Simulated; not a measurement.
W3N: single-point calculation

- system: W3N (8 atoms in the cell)
- method: DFT PBE, scalar-relativistic, plane waves, PAW, spin-polarised

The structure was made by swapping elements on the sites of another compound; it need not be a known phase. It belongs to a series of runs on one base structure; here: AlF3 type (R-3c, No. 167). Figures and captions count atoms from 1; the log counts them from 0 in places.

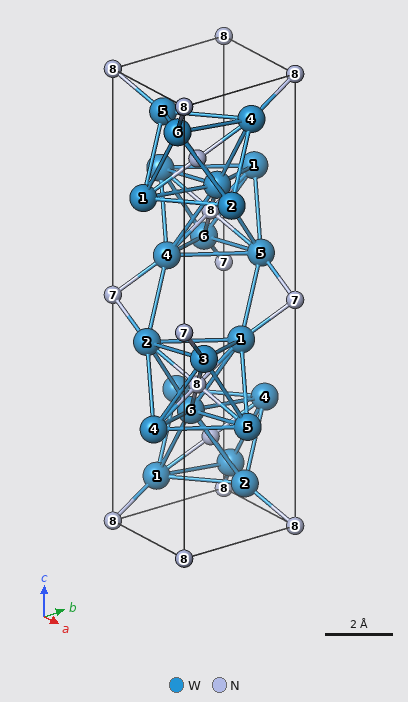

Figure 1. The input geometry (ball-and-stick view of the cell 3 times as large as that of the calculation, set on its symmetry axes, seen slightly off an axis; atoms are numbered from 1 in the order of the input). Near neighbours in the crystal (not all of them lie inside the picture): W has 2 N at 2.00 Å and 8 W at 2.83 Å; N has 6 W at 2.00 Å.

## Input
```yaml
crystal:
  lattice:
    - [2.7440959502, 1.5843045354, 4.6179947043]
    - [-2.7440959502, 1.5843045354, 4.6179947043]
    - [0.0, -3.168609071, 4.6179947043]
  atoms:
    - { symbol: W, position: [0.1775, 0.3225, 0.75] }
    - { symbol: W, position: [0.75, 0.1775, 0.3225] }
    - { symbol: W, position: [0.3225, 0.75, 0.1775] }
    - { symbol: W, position: [0.8225, 0.6775, 0.25] }
    - { symbol: W, position: [0.25, 0.8225, 0.6775] }
    - { symbol: W, position: [0.6775, 0.25, 0.8225] }
    - { symbol: "N", position: [0.5, 0.5, 0.5] }
    - { symbol: "N", position: [0.0, 0.0, 0.0] }
basis:
  ecutwfc: 420
kpoints:
  mp_grid: { grid: [6, 6, 6] }
hamiltonian:
  xc: pbe
scf:
  occupations: { method: gaussian, width: 0.1 }
  lower_state_search: "off"
output:
  forces: true
  stress: true
  eigenvalues: true
  populations: true
magnetization:
  spin_polarized: true
```

Hardware: 1 thread of Intel Xeon (Granite Rapids), 192 GiB of memory available, shared host.

Run as:
```bash
dft run input.yaml --threads 1 --pin off --max-ram 2560MiB --backend cpu --events-out ev --progress --plain --runs-dir out
```

## The program's output
```
band count auto-derived: 67 (N_el = 94.0; filled up to band 47; 57 by the electrons, moments and atoms)
Engine: dft, x86_64-unknown-linux-gnu
Pseudopotentials: kind: paw
Pseudopotential: W, paw, valence charge 14, recommended cutoff 420 eV (normal), W.paw
Pseudopotential: N, paw, valence charge 5, recommended cutoff 420 eV (normal), N.paw
Functional definition: PBE
  parameter kappa = 0.804
  parameter beta = 0.06672455060314922
  exchange = pbe_x(kappa = kappa, mu = beta*pi^2/3)
  correlation = pbe_c(beta = beta)
Crystal: 8 atoms, lattice volume = 120.460 Å³
Basis set: ecut = 420 eV, 2343 PW (Γ), exchange–correlation on 80×80×80 points (8 copies of the dense FFT grid, shifted against one another)
Bands: 67, of which v1, the nominal top of the filled ones, is band 47 counted from 1 (46 counted from 0)
Symmetry: 12 space group operations
Space group: R-3c (ITA 167), of the structure as read, at distance tolerance 4.9e-5 Å
k-points: 32 of 216
Non-local potential: W, projectors of the file, l = 0: 3, l = 1: 2, l = 2: 2, l = 3: 1
Non-local potential: N, projectors of the file, l = 0: 2, l = 1: 2, l = 2: 1
PAW form: soft (Blöchl's): semilocal exchange-correlation on the pseudo side does not see the compensation charge
PAW one-centre angular grid: W, 590 points (default); XC on 64 Gauss nodes
PAW one-centre angular grid: N, 110 points (default); XC on 64 Gauss nodes
Initial density: superposition of atomic densities (chi_scale 0.1, normalization cell, long waves kept (reshape's long-wave potential 0.00 eV rms))
Initial wavefunctions: pseudopotential atomic-orbital guess
Functional: x = pbe(κ = 0.804, μ = 0.2195149727645171), c = pbe(β = 0.06672455060314922)
SCF iter   1: F=—  HF=-63073.600229 eV  |F-HF|=—  |Δ(HF+E_count)|=         —  Δρ=3.66e-2 (↑3.66e-2 ↓3.66e-2)  dr2=6.90e0  dr2_m=0.00e0  M=0.000 μB ∫|m|=0.000 μB  β_m=0.30  ethr=3.10e-3  ⟨swp⟩=5.6  Hψ=8295  notcnv=0  defer=77
preconditioner: auto → Kerker (q_TF=auto, 2.618 Å⁻¹)  [metal: Δε(μ)=0.062 eV  Ē_g=9.355 eV  σ=0.100 eV  W_gap=0.33  n_scr=26 (ndim 8)  ℏωp=22.9 eV  f_vac=0.000  D(μ)=3.60/eV (n_scr^D=26)]
spin=Collinear: Kerker preconditioning applied to the charge; magnetization (m = ρ↑ − ρ↓) channel mixes plain (no charge-response kernel on spin).
SCF iter   2: F=—  HF=-63072.366846 eV  |F-HF|=—  |Δ(HF+E_count)|=    1.23e0  Δρ=2.17e-2 (↑2.17e-2 ↓2.17e-2)  dr2=2.33e0  dr2_m=0.00e0  M=0.000 μB ∫|m|=0.000 μB  β_m=0.49  ethr=3.10e-3  ⟨swp⟩=2.0  Hψ=3326  notcnv=0  defer=375
SCF iter   3: F=—  HF=-63065.309349 eV  |F-HF|=—  |Δ(HF+E_count)|=    7.06e0  Δρ=4.53e-2 (↑4.53e-2 ↓4.44e-2)  dr2=1.02e-1  dr2_m=2.16e0  M=8.206 μB ∫|m|=8.206 μB  ethr=2.48e-3  ⟨swp⟩=2.0  Hψ=3165  notcnv=0  defer=377
Mixer restart at iter 3: flushing history
SCF iter   4: F=—  HF=-63070.552770 eV  |F-HF|=—  |Δ(HF+E_count)|=         —  Δρ=3.57e-2 (↑3.57e-2 ↓3.30e-2)  dr2=1.43e-1  dr2_m=1.25e0  M=1.916 μB ∫|m|=1.961 μB  β_m=0.49  ethr=1.09e-4  ⟨swp⟩=3.5  Hψ=9698  notcnv=0  defer=731
SCF iter   5: F=—  HF=-63071.302955 eV  |F-HF|=—  |Δ(HF+E_count)|=   7.50e-1  Δρ=2.24e-2 (↑2.24e-2 ↓2.07e-2)  dr2=7.10e-2  dr2_m=4.92e-1  M=1.194 μB ∫|m|=1.242 μB  β_m=0.74  ethr=1.09e-4  ⟨swp⟩=2.8  Hψ=6727  notcnv=0  defer=585
SCF iter   6: F=—  HF=-63071.814189 eV  |F-HF|=—  |Δ(HF+E_count)|=   5.11e-1  Δρ=1.66e-3 (↑1.66e-3 ↓1.48e-3)  dr2=5.03e-3  dr2_m=2.04e-3  M=0.043 μB ∫|m|=0.082 μB  β_m=0.87  ethr=7.55e-5  ⟨swp⟩=2.0  Hψ=7239  notcnv=0  defer=585
Mixer restart at iter 6: flushing history
SCF iter   7: F=—  HF=-63071.816830 eV  |F-HF|=—  |Δ(HF+E_count)|=         —  Δρ=4.09e-4 (↑4.09e-4 ↓4.09e-4)  dr2=1.47e-3  dr2_m=0.00e0  M=0.000 μB ∫|m|=0.000 μB  β_m=0.87  ethr=5.35e-6  ⟨swp⟩=4.1  Hψ=4280  notcnv=0  defer=202
SCF iter   8: F=—  HF=-63071.816676 eV  |F-HF|=—  |Δ(HF+E_count)|=   1.55e-4  Δρ=2.39e-4 (↑2.39e-4 ↓2.39e-4)  dr2=4.22e-4  dr2_m=0.00e0  M=0.000 μB ∫|m|=0.000 μB  β_m=0.94  ethr=1.57e-6  ⟨swp⟩=2.0  Hψ=2705  notcnv=0  defer=202
SCF iter   9: F=—  HF=-63071.816639 eV  |F-HF|=—  |Δ(HF+E_count)|=   3.72e-5  Δρ=1.38e-4 (↑1.38e-4 ↓1.38e-4)  dr2=1.73e-4  dr2_m=0.00e0  M=0.000 μB ∫|m|=0.000 μB  β_m=0.97  ethr=4.49e-7  ⟨swp⟩=2.0  Hψ=2396  notcnv=0  defer=202
SCF iter  10: F=—  HF=-63071.816621 eV  |F-HF|=—  |Δ(HF+E_count)|=   1.77e-5  Δρ=1.67e-5 (↑1.67e-5 ↓1.67e-5)  dr2=1.32e-6  dr2_m=0.00e0  M=0.000 μB ∫|m|=0.000 μB  β_m=0.98  ethr=1.84e-7  ⟨swp⟩=2.0  Hψ=2510  notcnv=0  defer=202
SCF iter  11: F=—  HF=-63071.816625 eV  |F-HF|=—  |Δ(HF+E_count)|=   3.84e-6  Δρ=3.81e-6 (↑3.81e-6 ↓3.81e-6)  dr2=6.05e-8  dr2_m=0.00e0  M=0.000 μB ∫|m|=0.000 μB  β_m=0.99  ethr=1.06e-10  ⟨swp⟩=10.5  Hψ=10335  notcnv=0
SCF iter  12: F=-63071.816625 eV  HF=-63071.816625 eV  |F-HF|=3.64e-10  |Δ(HF+E_count)|=   3.28e-8  Δρ=5.51e-7 (↑5.51e-7 ↓5.51e-7)  dr2=1.06e-9  dr2_m=0.00e0  M=0.000 μB ∫|m|=0.000 μB  ethr=6.44e-11  ⟨swp⟩=2.0  Hψ=5751  notcnv=0
SCF 1 converged in 12 iterations: F = -63071.816625 eV  dr2 = 1.06e-9
  greatest PAW one-centre occupation: 1.000 electrons in one spin orbital (limit 2), on the W atom at site 4 (counted from 0), in its partial waves of l = 0
```

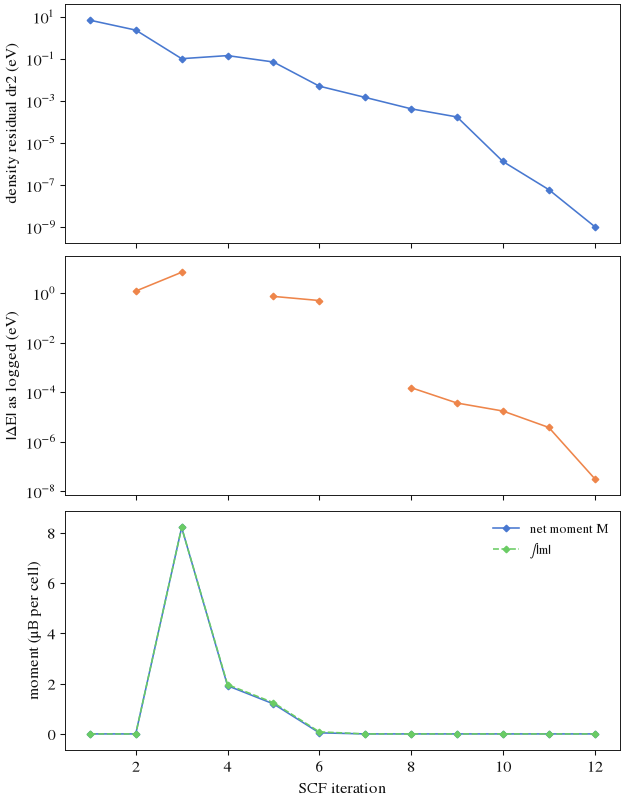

Figure 2. Convergence of the self-consistent field: density residual dr2, size of the energy change and magnetic moment against the SCF iteration. The residual falls almost steadily, with no more than small rises. The net moment starts and ends at 0.0 μB per cell, with excursions between 0.0 and 8.2 on the way, and ∫|m| falls to zero.

```
SCF converged after 12 iterations
Magnetization: 0.0000 μB (47.0000 up, 47.0000 down)
Absolute magnetization: 0.0000 μB (∫|ρ↑−ρ↓|)
Spin contamination: 0.0000 ħ² per cell (⟨S²⟩ above its minimum at these occupations)
Per-site moments (μB) at R_I (Å): [(0.0, 0.825124526422668), (0.0, 0.8251245264226678), (0.0, 0.8251245264226678), (0.0, 0.8251245264226678), (0.0, 0.825124526422668), (0.0, 0.825124526422668), (0.0, 0.8251245264226678), (0.0, 0.8251245264226678)]
Free energy (F): -63071.816625 eV
Harris-Foulkes:  -63071.816625 eV  (|F-HF|=3.64e-10)
Internal energy: -63071.796862 eV  (E = F + TS)
E sigma→0 (E₀):  -63071.806743 eV
Entropy (-TS):   -0.019763 eV (-2.470 meV/atom)
Fermi energy:    18.900468 eV
--- Per-component energies (eV) ---
  E_band       = -760.535082
  E_kinetic    = 2981.366597
  E_local      = -5606.704754  (includes V_loc(G=0)·N_el)
  E_nonlocal   = 98.735271
  E_hartree    = 2072.012860
  E_xc         = -1721.794064
  E_vxc        = -1585.715645  (∫ρ·V_xc dr)
  E_paw        = -51632.850476  (= ΣΔE_a)
  E_vpaw       = -792.242767  (= ΣTr[D̂ρ^β])
  E_aug_tail   = -0.000202  (compensation charges beyond the density's cutoff)
  E_ewald      = -9262.562093
  E_smearing   = -0.019763  (= −TS)
  E_closure    = 0.000000  (closes the sum)
  Σ components = -63071.816625   (vs F -63071.816625, Δ=0.00e0)
--- Forces (eV/Å), atoms counted from 1 ---
  atom   1  W     -1.95176160     0.00000000    -0.00000000
  atom   2  W      0.97588080    -1.69027513    -0.00000000
  atom   3  W      0.97588080     1.69027513     0.00000000
  atom   4  W      1.95176160    -0.00000000    -0.00000000
  atom   5  W     -0.97588080     1.69027513     0.00000000
  atom   6  W     -0.97588080    -1.69027513    -0.00000000
  atom   7  N     -0.00000000    -0.00000000     0.00000000
  atom   8  N     -0.00000000     0.00000000    -0.00000000
  max |Σ_I F_I| component: 6.66e-16 eV/Å
--- Stress (GPa, compression-positive) ---
       13.051858       0.000000       0.000000
        0.000000      13.051858      -0.000000
        0.000000      -0.000000      13.379646
  P = ⅓ Tr σ = 13.1611 GPa (131.611 kbar)
--- Band table (eV; the first three rows and the last of 64) ---
  k-point 0 ↑: bands = ["-55.5570", "-55.4690", "-55.4690", "-55.4686", "-55.4290", "-55.4290", "-21.0860", "-20.4248", "-20.4248", "-20.3480", "-20.0019", "-20.0019", "-19.9957", "-19.6917", "-19.6917", "-19.6188", "-19.5522", "-19.5522", "-19.4197", "-19.4064", "-19.4064", "-19.3936", "-19.2984", "-19.2984", "-0.7217", "2.6050", "8.5259", "8.5259", "8.6967", "11.8849", "12.8835", "13.2088", "13.2088", "14.5504", "14.5657", "14.5657", "14.9545", "15.3751", "15.3751", "16.8881", "17.0764", "17.0817", "17.0817", "17.5003", "17.5003", "18.5679", "18.5679", "19.2863", "19.8487", "19.8487", "20.1828", "20.5547", "20.5547", "21.4851", "21.4851", "21.5057", "22.7384", "23.1837", "23.1837", "23.5613", "23.5613", "24.1425", "24.8797", "24.8797", "25.0568", "25.7365", "26.0434"]
  k-point 1 ↑: bands = ["-55.5512", "-55.4749", "-55.4664", "-55.4660", "-55.4317", "-55.4316", "-21.0332", "-20.4533", "-20.3775", "-20.3172", "-19.9818", "-19.9677", "-19.9664", "-19.7433", "-19.7299", "-19.6121", "-19.5705", "-19.5380", "-19.4979", "-19.4271", "-19.4146", "-19.3743", "-19.3173", "-19.3140", "-0.5395", "2.2996", "8.7405", "8.8375", "8.9293", "12.0653", "12.4670", "12.6676", "12.8469", "14.4340", "14.7975", "14.8371", "15.0991", "15.4653", "15.7560", "16.6795", "16.8411", "16.9528", "17.3372", "17.4599", "17.7701", "18.2941", "18.5549", "18.6533", "19.9924", "20.2114", "20.2446", "20.3968", "20.6799", "21.0771", "21.3022", "21.6585", "22.9692", "23.1529", "23.1944", "23.2322", "23.3396", "23.9218", "24.6311", "24.8539", "25.0993", "25.6357", "26.2725"]
  k-point 2 ↑: bands = ["-55.5351", "-55.4911", "-55.4591", "-55.4587", "-55.4390", "-55.4389", "-20.8921", "-20.5520", "-20.2504", "-20.2190", "-19.9239", "-19.9171", "-19.9163", "-19.8268", "-19.8073", "-19.6511", "-19.6366", "-19.6301", "-19.4961", "-19.4296", "-19.4222", "-19.3965", "-19.3615", "-19.3551", "-0.0266", "1.5713", "9.3667", "9.4913", "9.6896", "11.4570", "11.5441", "11.6866", "13.1792", "14.5659", "15.0802", "15.2317", "15.3887", "15.7437", "15.7556", "16.2640", "16.3291", "16.7860", "17.4036", "17.5111", "18.0737", "18.2685", "18.5288", "18.6570", "19.9137", "20.0764", "20.2338", "20.4085", "20.5116", "20.5160", "20.6305", "21.6647", "22.5956", "22.6660", "23.0224", "23.1752", "24.0668", "24.2528", "24.3344", "24.7114", "25.4987", "25.6964", "26.4043"]
  k-point 31 ↓: bands = ["-55.5130", "-55.5130", "-55.4490", "-55.4490", "-55.4490", "-55.4490", "-20.6614", "-20.6614", "-20.0761", "-20.0761", "-20.0761", "-20.0761", "-19.7997", "-19.7997", "-19.7396", "-19.7396", "-19.7396", "-19.7396", "-19.4972", "-19.4972", "-19.3865", "-19.3865", "-19.3865", "-19.3865", "0.7566", "0.7566", "10.4573", "10.4573", "10.4573", "10.4573", "10.6461", "10.6461", "14.2357", "14.2357", "15.6030", "15.6030", "15.6030", "15.6030", "15.7963", "15.7963", "17.0418", "17.0418", "17.0418", "17.0418", "17.5871", "17.5871", "19.4723", "19.4723", "19.4723", "19.4723", "19.7592", "19.7592", "20.1300", "20.1300", "20.1300", "20.1300", "22.8005", "22.8005", "23.3600", "23.3600", "23.3600", "23.3600", "25.0871", "25.0871", "26.5466", "26.5466", "26.5466"]
--- Löwdin populations: 8 sites ---
  site symbol       q [e]    m [muB]
     0      W     13.6940     0.0000
     1      W     13.6940     0.0000
     2      W     13.6940     0.0000
     3      W     13.6940     0.0000
     4      W     13.6940     0.0000
     5      W     13.6940     0.0000
     6      N      5.5471     0.0000
     7      N      5.5471     0.0000
  spilling = 0.007890 (of n_electrons = 94.000000)
```

## File populations.tsv
```
# site	symbol	l	j	q_up	q_dn
# orbitals = lowdin
# n_electrons = 94.000000
# spilling = 0.007890
0	W	0_5S	-	0.982670	0.982670
0	W	0_6S	-	0.394422	0.394422
0	W	1_5P	-	2.993998	2.993998
0	W	2_5D	-	2.475917	2.475917
1	W	0_5S	-	0.982670	0.982670
1	W	0_6S	-	0.394422	0.394422
1	W	1_5P	-	2.993998	2.993998
1	W	2_5D	-	2.475917	2.475917
2	W	0_5S	-	0.982670	0.982670
2	W	0_6S	-	0.394422	0.394422
2	W	1_5P	-	2.993998	2.993998
2	W	2_5D	-	2.475917	2.475917
3	W	0_5S	-	0.982670	0.982670
3	W	0_6S	-	0.394422	0.394422
3	W	1_5P	-	2.993998	2.993998
3	W	2_5D	-	2.475917	2.475917
4	W	0_5S	-	0.982670	0.982670
4	W	0_6S	-	0.394422	0.394422
4	W	1_5P	-	2.993998	2.993998
4	W	2_5D	-	2.475917	2.475917
5	W	0_5S	-	0.982670	0.982670
5	W	0_6S	-	0.394422	0.394422
5	W	1_5P	-	2.993998	2.993998
5	W	2_5D	-	2.475917	2.475917
6	N	0_2S	-	0.694047	0.694047
6	N	1_2P	-	2.079517	2.079517
7	N	0_2S	-	0.694047	0.694047
7	N	1_2P	-	2.079517	2.079517
```

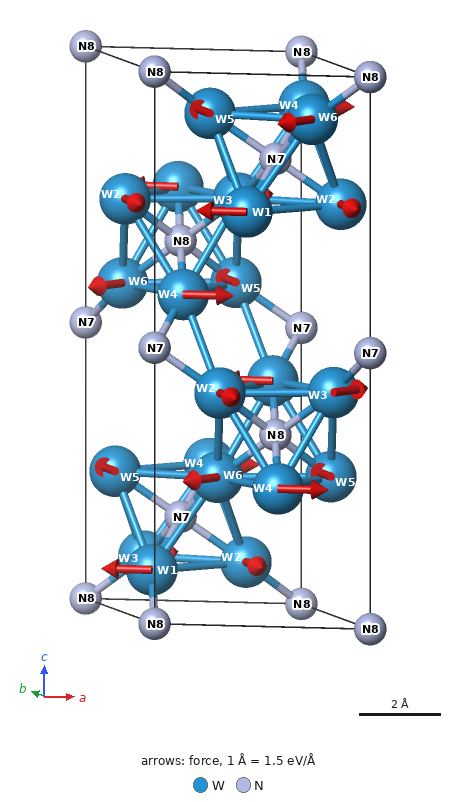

Figure 3. Forces on the atoms as red arrows (ball-and-stick view of the cell 3 times as large as that of the calculation, set on its symmetry axes, seen slightly off an axis; atoms are numbered from 1 in the order of the input). The largest act on all 6 W atoms (1.95 eV/Å). The geometry is not a stationary point of this energy.

## Summary

```tsv
quantity	value
outcome	converged
space group (tolerance 0.01 Å)	R-3c (167)
electrons treated	94
free energy	−63071.8166 eV
Fermi energy	18.900 eV
gap on the k-point mesh	none (metallic)
net moment of the cell	0.00 μB
integrated absolute moment	0.00 μB
pressure	13.16 GPa
largest force (length of the vector)	1.952 eV/Å
wall time	14 s
peak memory	0.66 GiB
```

## Remarks

Warnings of the run: spin is on but no starting moments are given. Spin–orbit coupling is left out, which matters for W. The cell is under a pressure of 13.2 GPa at this level, so it is not at its equilibrium volume.
